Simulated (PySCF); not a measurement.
**C₅H₇Br: runs on many settings**

Aim: see how C₅H₇Br (`Br/C=C/C1CC1`) answers to the choice of functional, basis, grid and SCF options.

Computed with PySCF 2.14.0, with density-fitted response routines of our own, on a single molecule, in the gas phase or a continuum. Atoms are numbered from 0 throughout.

## 1. Starting geometry

13 atoms, charge 0, multiplicity 1; geometry from: GFN2-xTB.

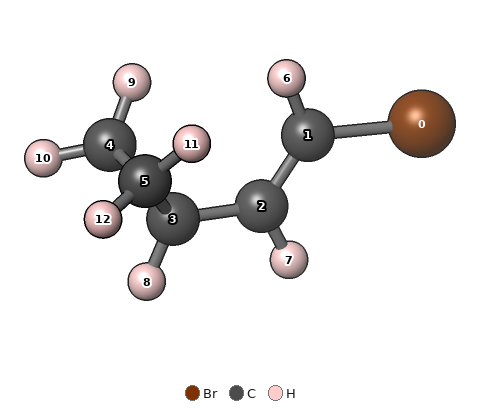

The starting geometry (bromine brown, carbon dark grey, hydrogen pink), atoms numbered.

## 2. Shielding tensors: PBE0/pcSseg-1

Job settings and geometry (Å):

```
{"job": {"kind": "nmr", "xc": "PBE0", "basis": "pcSseg-1", "pop": true, "scf": {"guess": "random", "aux": "def2-universal-jfit", "max_cycle": 67}}, "charge": 0, "multiplicity": 1}
Br     3.595777     0.591599     0.513125
C      1.711461     0.491678     0.336301
C      1.103628    -0.566985    -0.177845
C     -0.352289    -0.705861    -0.341692
C     -1.211551     0.486788    -0.685315
C     -1.304887    -0.119077     0.671795
H      1.214106     1.378029     0.694084
H      1.695520    -1.409381    -0.508619
H     -0.643761    -1.650308    -0.782707
H     -0.721546     1.442013    -0.792199
H     -2.027231     0.336398    -1.375795
H     -0.877922     0.414342     1.506701
H     -2.185694    -0.688748     0.924439
```

Level: GIAO PBE0/pcSseg-1 NMR shielding, non-relativistic, gas phase.

Started as:

```sh
> OMP_NUM_THREADS=1 python probes_run.py task.json out
```

This one command runs all jobs of the session in turn.

Standard output:

```text
start from random orthonormal orbitals
final grid: 106720 points
cycle   1  E = -2406.9491534422  dE = -1.638e+03  |g| = 7.121e+01  |ddm| = 3.780e+02
cycle   2  E = -2154.0628799418  dE =  2.529e+02  |g| = 3.203e+01  |ddm| = 5.090e+01
cycle   3  E = -2312.2731522824  dE = -1.582e+02  |g| = 3.002e+01  |ddm| = 6.126e+01
cycle   4  E = -2738.3381385240  dE = -4.261e+02  |g| = 9.142e+00  |ddm| = 4.928e+01
cycle   5  E = -2653.2871577138  dE =  8.505e+01  |g| = 1.132e+01  |ddm| = 4.967e+01
cycle   6  E = -2713.4698389568  dE = -6.018e+01  |g| = 9.474e+00  |ddm| = 5.806e+01
cycle   7  E = -2733.3055219630  dE = -1.984e+01  |g| = 7.361e+00  |ddm| = 5.355e+01
cycle   8  E = -2759.0363021435  dE = -2.573e+01  |g| = 3.074e+00  |ddm| = 4.895e+01
cycle   9  E = -2760.6765038387  dE = -1.640e+00  |g| = 2.418e+00  |ddm| = 8.544e+00
cycle  10  E = -2762.4787161890  dE = -1.802e+00  |g| = 6.877e-01  |ddm| = 4.351e+00
cycle  11  E = -2762.6003942967  dE = -1.217e-01  |g| = 2.170e-01  |ddm| = 7.873e-01
cycle  12  E = -2762.6127596707  dE = -1.237e-02  |g| = 7.462e-02  |ddm| = 3.593e-01
cycle  13  E = -2762.6138086968  dE = -1.049e-03  |g| = 2.901e-02  |ddm| = 9.349e-02
cycle  14  E = -2762.6139424014  dE = -1.337e-04  |g| = 1.451e-02  |ddm| = 3.386e-02
cycle  15  E = -2762.6139937421  dE = -5.134e-05  |g| = 4.488e-03  |ddm| = 1.632e-02
cycle  16  E = -2762.6139991594  dE = -5.417e-06  |g| = 6.905e-04  |ddm| = 6.245e-03
cycle  17  E = -2762.6139992735  dE = -1.140e-07  |g| = 2.292e-04  |ddm| = 1.104e-03
cycle  18  E = -2762.6139992879  dE = -1.443e-08  |g| = 3.795e-05  |ddm| = 3.538e-04
cycle  19  E = -2762.6139992881  dE = -2.233e-10  |g| = 2.425e-05  |ddm| = 5.608e-05
converged SCF energy = -2762.6139992881

GIAO shielding tensors (ppm)
atom      isotropic    diamagn.    paramagn.     s11        s22        s33       span
  0 Br    2118.837    3115.390    -996.553   1592.331   1868.164   2896.015   1303.684
  1 C       65.374     252.188    -186.814    -32.616     95.455    133.284    165.900
  2 C       35.358     250.185    -214.827    -78.814     46.194    138.694    217.508
  3 C      173.658     250.469     -76.810    134.844    164.241    221.889     87.045
  4 C      169.838     251.422     -81.584    136.083    170.751    202.680     66.597
  5 C      169.717     251.423     -81.705    135.717    170.772    202.664     66.947
  6 H       26.186      31.005      -4.819     20.258     25.213     33.086     12.828
  7 H       24.681      30.099      -5.419     21.577     22.746     29.719      8.142
  8 H       30.530      31.314      -0.783     23.199     28.277     40.115     16.916
  9 H       31.193      31.470      -0.276     25.702     29.683     38.195     12.493
 10 H       30.727      30.192       0.534     24.938     26.399     40.842     15.904
 11 H       31.206      31.479      -0.272     25.710     29.706     38.204     12.494
 12 H       30.729      30.206       0.522     24.946     26.403     40.836     15.890
```

It took 18 s on 1 thread of Arm Neoverse V1, shared host; peak memory 0.57 GiB.

A normal end doesn't make this result sound: the fitting basis def2-universal-jfit is not made for Coulomb and exchange fitting here.

## 3. Excited states and response: OPBE/cc-pVDZ

Same as in step 2 but for these lines:

```diff
@@ -1,2 +1,2 @@
-{"job": {"kind": "nmr", "xc": "PBE0", "basis": "pcSseg-1", "pop": true, "scf": {"guess": "random", "aux": "def2-universal-jfit", "max_cycle": 67}}, "charge": 0, "multiplicity": 1}
+{"job": {"kind": "uv", "xc": "OPBE", "basis": "cc-pVDZ", "nstates": 6, "ntriplets": 5, "tda": false}, "charge": 0, "multiplicity": 1}
 Br     3.595777     0.591599     0.513125
```

With the program's defaults for keys left out, this is: TDDFT OPBE/cc-pVDZ, vertical, gas phase, core orbitals frozen in the response.

Standard output:

```text
coarse grid: 50536 points
cycle   1  E = -2769.4494015204  dE = -3.869e-01  |g| = 4.098e-01  |ddm| = 6.937e+00
cycle   2  E = -2769.3763104089  dE =  7.309e-02  |g| = 6.514e-01  |ddm| = 2.035e+00
cycle   3  E = -2769.4936039840  dE = -1.173e-01  |g| = 1.529e-01  |ddm| = 1.232e+00
cycle   4  E = -2769.4999694460  dE = -6.365e-03  |g| = 4.948e-02  |ddm| = 3.028e-01
cycle   5  E = -2769.5005778925  dE = -6.084e-04  |g| = 1.269e-02  |ddm| = 9.094e-02
cycle   6  E = -2769.5006203204  dE = -4.243e-05  |g| = 3.934e-03  |ddm| = 3.221e-02
cycle   7  E = -2769.5006242043  dE = -3.884e-06  |g| = 1.491e-03  |ddm| = 8.844e-03
final grid: 106720 points
cycle   8  E = -2769.5007206387  dE =  1.391e-06  |g| = 2.713e-03  |ddm| = 8.170e-03
cycle   9  E = -2769.5007149656  dE =  5.673e-06  |g| = 5.188e-03  |ddm| = 1.298e-02
cycle  10  E = -2769.5007227295  dE = -7.764e-06  |g| = 3.276e-04  |ddm| = 8.651e-03
cycle  11  E = -2769.5007227569  dE = -2.733e-08  |g| = 8.890e-05  |ddm| = 5.843e-04
cycle  12  E = -2769.5007227591  dE = -2.191e-09  |g| = 2.284e-05  |ddm| = 1.851e-04
cycle  13  E = -2769.5007227592  dE = -1.619e-10  |g| = 3.423e-06  |ddm| = 4.193e-05
converged SCF energy = -2769.5007227592

Static polarisability (au): isotropic 68.779, principal 46.297 56.440 103.600

Singlet excitations
state   eV       nm        f      main configurations
  1   5.2982    234.0   0.00012   H->L+1 0.99
  2   5.6392    219.9   0.31420   H->L 0.91
  3   5.8389    212.3   0.00001   H-1->L 1.00
  4   6.6267    187.1   0.00250   H-2->L 0.84, H->L+2 0.15
  5   6.6492    186.5   0.00142   H->L+2 0.85, H-2->L 0.15
  6   6.6563    186.3   0.00016   H-1->L+1 0.99

Triplet excitations (Tamm-Dancoff, eV): 3.8694 4.8075 5.7432 5.9055 6.3133
```

Run time: 22 s. Hardware: 1 thread of Arm Neoverse V1, shared host; peak memory 0.51 GiB.

The orbitals next to the gap, with their largest atomic shares:

```csv
orbital,eV,atoms
HOMO−3,-7.50,"Br0 50 %, C3 19 %, C1 10 %"
HOMO−2,-7.38,"C5 35 %, C4 35 %, C3 12 %"
HOMO−1,-6.72,Br0 93 %
HOMO,-5.51,"Br0 33 %, C1 23 %, C2 22 %"
LUMO,-0.91,"C1 38 %, C2 37 %, Br0 5 %"
LUMO+1,-0.42,"Br0 47 %, C1 33 %, C2 5 %"
LUMO+2,1.09,"H8 26 %, H10 12 %, H12 12 %"
```

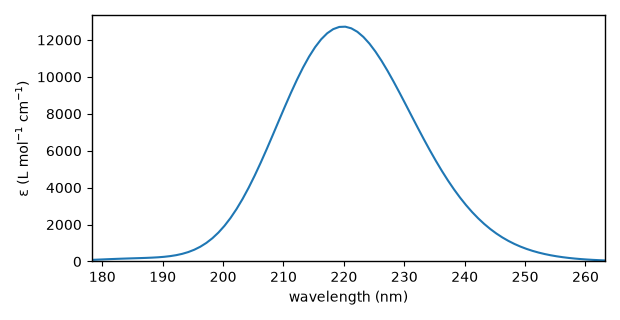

Absorption spectrum: each of the 6 states is a Gaussian band of 0.4 eV half-width at 1/e. Beyond the last state computed it falls off for lack of states.

Further results of this job:

```csv
property,computed
dipole moment (D),2.16
polarisability (Å³),10.19
HOMO–LUMO gap (eV),4.60
−ε(HOMO) (eV),5.51
```

## 4. Spin-spin couplings: revPBE/cc-pVDZ in dimethylsulfoxide

Same as in step 3 but for these lines:

```diff
@@ -1,2 +1,2 @@
-{"job": {"kind": "uv", "xc": "OPBE", "basis": "cc-pVDZ", "nstates": 6, "ntriplets": 5, "tda": false}, "charge": 0, "multiplicity": 1}
+{"job": {"kind": "j", "xc": "revPBE", "basis": "cc-pVDZ", "solvent": "dimethylsulfoxide", "scf": {"damp": 0.1}}, "charge": 0, "multiplicity": 1}
 Br     3.595777     0.591599     0.513125
```

With the program's defaults for keys left out, this is: revPBE/cc-pVDZ indirect spin-spin coupling, non-relativistic, IEF-PCM dimethylsulfoxide.

Standard output:

```text
damping 0.10 in the first 6 cycles
final grid: 106720 points
cycle   1  E = -2768.4975446328  dE = -3.772e-01  |g| = 4.254e-01  |ddm| = 7.050e+00
cycle   2  E = -2768.4601552563  dE =  3.739e-02  |g| = 5.647e-01  |ddm| = 1.940e+00
cycle   3  E = -2768.3279899019  dE =  1.322e-01  |g| = 8.885e-01  |ddm| = 2.491e+00
cycle   4  E = -2767.9620554475  dE =  3.659e-01  |g| = 1.415e+00  |ddm| = 3.854e+00
cycle   5  E = -2767.1790817521  dE =  7.830e-01  |g| = 2.197e+00  |ddm| = 5.957e+00
cycle   6  E = -2759.4348766226  dE =  7.744e+00  |g| = 4.714e+00  |ddm| = 1.271e+01
cycle   7  E = -2723.0073905378  dE =  3.643e+01  |g| = 9.471e+00  |ddm| = 2.756e+01
cycle   8  E = -2766.8188850155  dE = -4.381e+01  |g| = 2.299e+00  |ddm| = 2.408e+01
cycle   9  E = -2767.6297450678  dE = -8.109e-01  |g| = 1.870e+00  |ddm| = 6.721e+00
cycle  10  E = -2768.5342051365  dE = -9.045e-01  |g| = 2.447e-01  |ddm| = 3.161e+00
cycle  11  E = -2768.5446703895  dE = -1.047e-02  |g| = 1.657e-01  |ddm| = 9.778e-01
cycle  12  E = -2768.5517089979  dE = -7.039e-03  |g| = 5.027e-02  |ddm| = 4.086e-01
cycle  13  E = -2768.5524231953  dE = -7.142e-04  |g| = 1.274e-02  |ddm| = 1.138e-01
cycle  14  E = -2768.5524645084  dE = -4.131e-05  |g| = 1.812e-03  |ddm| = 2.573e-02
cycle  15  E = -2768.5524651609  dE = -6.525e-07  |g| = 8.886e-04  |ddm| = 3.744e-03
cycle  16  E = -2768.5524653483  dE = -1.875e-07  |g| = 2.203e-04  |ddm| = 1.510e-03
cycle  17  E = -2768.5524653617  dE = -1.342e-08  |g| = 3.789e-05  |ddm| = 4.162e-04
cycle  18  E = -2768.5524653621  dE = -4.006e-10  |g| = 7.433e-06  |ddm| = 7.362e-05
converged SCF energy = -2768.5524653621

Indirect spin-spin couplings (Hz)
  i      j    bonds     total        FC       PSO       DSO        SD
  1 C    2 C    1     89.837    97.273    -7.737     0.301         -
  1 C    3 C    2      2.020     1.877     0.109     0.033         -
  1 C    4 C    3      3.200     3.124     0.034     0.042         -
  1 C    5 C    3      3.229     3.153     0.034     0.042         -
  1 C    6 H    1    175.231   174.550    -0.705     1.387         -
  1 C    7 H    2     -5.839    -4.607    -1.112    -0.119         -
  1 C    8 H    3      7.655     7.653     0.360    -0.357         -
  1 C   10 H    4      0.215     0.208     0.227    -0.220         -
  1 C   12 H    4      0.219     0.211     0.227    -0.220         -
  2 C    3 C    1     75.972    77.425    -1.737     0.284         -
  2 C    4 C    2     -2.217    -2.028    -0.196     0.007         -
  2 C    5 C    2     -2.235    -2.045    -0.197     0.007         -
  2 C    6 H    2      4.122     5.384    -0.995    -0.268         -
  2 C    7 H    1    149.934   148.787     0.032     1.115         -
  2 C    8 H    2     -0.491    -0.149    -0.269    -0.072         -
  2 C    9 H    3      3.524     3.546    -0.144     0.122         -
  2 C   10 H    3      1.910     2.027     0.224    -0.340         -
  2 C   11 H    3      3.544     3.564    -0.144     0.124         -
  2 C   12 H    3      1.901     2.017     0.224    -0.340         -
  3 C    4 C    1     23.259    23.661    -0.624     0.222         -
  3 C    5 C    1     23.165    23.566    -0.623     0.222         -
  3 C    6 H    3      3.097     2.935     0.066     0.095         -
  3 C    7 H    2      3.104     3.299    -0.123    -0.072         -
  3 C    8 H    1    157.953   156.445     0.424     1.085         -
  3 C    9 H    2     -0.760    -0.853     0.302    -0.209         -
  3 C   10 H    2     -0.089    -0.153     0.310    -0.246         -
  3 C   11 H    2     -0.764    -0.858     0.300    -0.207         -
  3 C   12 H    2     -0.091    -0.154     0.311    -0.247         -
  4 C    5 C    1     23.907    24.824    -1.108     0.191         -
  4 C    6 H    4     -0.592    -0.743    -0.119     0.270         -
  4 C    7 H    3      1.904     2.024     0.241    -0.361         -
  4 C    8 H    2     -0.726    -0.770     0.311    -0.267         -
  4 C    9 H    1    160.246   158.941     0.394     0.911         -
  4 C   10 H    1    159.437   158.131     0.458     0.848         -
  4 C   11 H    2     -0.522    -0.437     0.228    -0.313         -
  4 C   12 H    2     -1.303    -1.213     0.261    -0.351         -
  5 C    6 H    4     -0.602    -0.751    -0.119     0.269         -
  5 C    7 H    3      1.887     2.006     0.240    -0.359         -
  5 C    8 H    2     -0.748    -0.792     0.311    -0.266         -
  5 C    9 H    2     -0.537    -0.452     0.227    -0.312         -
  5 C   10 H    2     -1.306    -1.216     0.261    -0.351         -
  5 C   11 H    1    160.184   158.878     0.394     0.912         -
  5 C   12 H    1    159.415   158.112     0.455     0.848         -
  6 H    7 H    3      8.153     9.293     1.646    -2.786         -
  6 H    8 H    4     -0.579    -0.201     1.257    -1.634         -
  6 H    9 H    5      1.019    -0.124    -1.501     2.643         -
  6 H   10 H    5     -0.291    -0.173     0.760    -0.878         -
  6 H   11 H    5      1.027    -0.115    -1.496     2.637         -
  6 H   12 H    5     -0.292    -0.174     0.761    -0.879         -
  7 H    8 H    3      5.427     4.994    -0.051     0.484         -
  7 H    9 H    4     -0.510    -0.164     0.943    -1.289         -
  7 H   10 H    4     -0.257     0.047     1.016    -1.320         -
  7 H   11 H    4     -0.507    -0.164     0.938    -1.282         -
  7 H   12 H    4     -0.257     0.046     1.014    -1.317         -
  8 H    9 H    3      2.201     2.983     1.861    -2.643         -
  8 H   10 H    3      5.581     5.476     0.271    -0.166         -
  8 H   11 H    3      2.198     2.979     1.859    -2.640         -
  8 H   12 H    3      5.584     5.480     0.272    -0.168         -
  9 H   10 H    2     -5.045    -4.433     2.222    -2.834         -
  9 H   11 H    3      6.010     5.879     0.331    -0.200         -
  9 H   12 H    3      3.440     4.279     1.904    -2.742         -
 10 H   11 H    3      3.468     4.307     1.906    -2.745         -
 10 H   12 H    3      6.162     6.168     0.441    -0.447         -
 11 H   12 H    2     -5.054    -4.442     2.221    -2.833         -
```

Wall time 15 s (1 thread of Arm Neoverse V1, shared host); peak memory 0.66 GiB.

The basis is not made for couplings: without tight functions at the nuclei these values are rough.

A choice of the couplings up to four bonds, sorted by the number of bonds, with means over like pairs; isotopes 13C, 1H:

```csv
pair,bonds,J (Hz),Fermi contact (Hz),dihedral (°)
C1–H6,1,175.2,174.6,–
C4–H9,1,160.2,158.9,–
C4–H10,1,159.4,158.1,–
C3–H8,1,158.0,156.4,–
C2–H7,1,149.9,148.8,–
C1–C2,1,89.8,97.3,–
C2–C3,1,76.0,77.4,–
C4–C5,1,23.9,24.8,–
C3–C4,1,23.2,23.6,–
C1–H7,2,-5.8,-4.6,–
H9–H10,2,-5.0,-4.4,–
C2–H6,2,4.1,5.4,–
C3–H7,2,3.1,3.3,–
C2–C4,2,-2.2,-2.0,–
C1–C3,2,2.0,1.9,–
C4–H12,2,-1.3,-1.2,–
H6–H7,3,8.2,9.3,-180
C1–H8,3,7.7,7.7,-180
H10–H12,3,6.2,6.2,0
H9–H11,3,6.0,5.9,0
H8–H10,3,5.6,5.5,-3
H7–H8,3,5.4,5.0,0
C2–H9,3,3.5,3.6,-1
H9–H12,3,3.5,4.3,145
C1–C4,3,3.2,3.1,35
```

The spin-dipole term was not solved, so all couplings lack that part.

The response was solved for the nuclei of C, H alone, so couplings that need other nuclei can be missing.

Quadrupole couplings from the field gradients of the same density:

```csv
atom,isotope,eQq/h (MHz),η
Br0,79Br,467.1,0.09
```

## 5. NMR shieldings: LDA/pcSseg-1

Job settings and geometry (Å):

```
{"job": {"kind": "nmr", "xc": "LDA", "basis": "pcSseg-1", "pop": false, "scf": {"max_cycle": 68}}, "charge": 0, "multiplicity": 1}
Br     2.876622     0.473279     0.410500
C      1.369169     0.393342     0.269041
C      0.882902    -0.453588    -0.142276
C     -0.281831    -0.564689    -0.273354
C     -0.969241     0.389430    -0.548252
C     -1.043910    -0.095262     0.537436
H      0.971285     1.102423     0.555267
H      1.356416    -1.127505    -0.406895
H     -0.515009    -1.320246    -0.626166
H     -0.577237     1.153610    -0.633759
H     -1.621785     0.269118    -1.100636
H     -0.702338     0.331474     1.205361
H     -1.748555    -0.550998     0.739551
```

Method: GIAO LDA/pcSseg-1 NMR shielding, non-relativistic, gas phase.

Standard output:

```text
final grid: 106720 points
cycle   1  E = -2761.7657369524  dE =  3.620e+00  |g| = 1.727e+00  |ddm| = 5.001e+00
cycle   2  E = -2760.7731658655  dE =  9.926e-01  |g| = 2.607e+00  |ddm| = 5.434e+00
cycle   3  E = -2762.2124605332  dE = -1.439e+00  |g| = 3.712e-01  |ddm| = 5.154e+00
cycle   4  E = -2762.2375372194  dE = -2.508e-02  |g| = 1.984e-01  |ddm| = 8.966e-01
cycle   5  E = -2762.2456657777  dE = -8.129e-03  |g| = 7.053e-02  |ddm| = 3.475e-01
cycle   6  E = -2762.2466880247  dE = -1.022e-03  |g| = 9.289e-03  |ddm| = 1.229e-01
cycle   7  E = -2762.2467036171  dE = -1.559e-05  |g| = 4.672e-03  |ddm| = 2.290e-02
cycle   8  E = -2762.2467080355  dE = -4.418e-06  |g| = 6.659e-04  |ddm| = 6.608e-03
cycle   9  E = -2762.2467081274  dE = -9.193e-08  |g| = 1.344e-04  |ddm| = 1.203e-03
cycle  10  E = -2762.2467081310  dE = -3.627e-09  |g| = 3.914e-05  |ddm| = 2.906e-04
cycle  11  E = -2762.2467081313  dE = -3.247e-10  |g| = 6.477e-06  |ddm| = 8.004e-05
converged SCF energy = -2762.2467081313

GIAO shielding tensors (ppm)
atom      isotropic    diamagn.    paramagn.     s11        s22        s33       span
  0 Br    2369.515    3119.137    -749.621   2042.750   2215.150   2850.646    807.896
  1 C      127.324     263.620    -136.297     20.956    145.885    215.130    194.174
  2 C       65.437     242.152    -176.715    -50.848     84.985    162.175    213.023
  3 C      220.239     248.135     -27.896    185.464    224.790    250.463     64.999
  4 C      206.966     249.701     -42.734    169.027    214.001    237.872     68.845
  5 C      206.786     249.691     -42.905    168.499    213.999    237.860     69.361
  6 H       32.969      41.594      -8.625     25.390     28.752     44.765     19.374
  7 H       28.966      41.093     -12.126     23.278     25.817     37.804     14.526
  8 H       38.973      38.847       0.127     28.519     36.318     52.084     23.565
  9 H       40.621      39.170       1.451     32.903     38.800     50.160     17.257
 10 H       39.578      38.696       0.881     31.368     33.211     54.154     22.786
 11 H       40.637      39.165       1.472     32.908     38.833     50.170     17.262
 12 H       39.581      38.714       0.867     31.387     33.214     54.142     22.755
```

Run time: 19 s. Hardware: 1 thread of Arm Neoverse V1, shared host; peak memory 0.62 GiB.

A normal end doesn't make this result sound: all coordinates were scaled by 0.8.

(Part 1 of 2 ends here.)
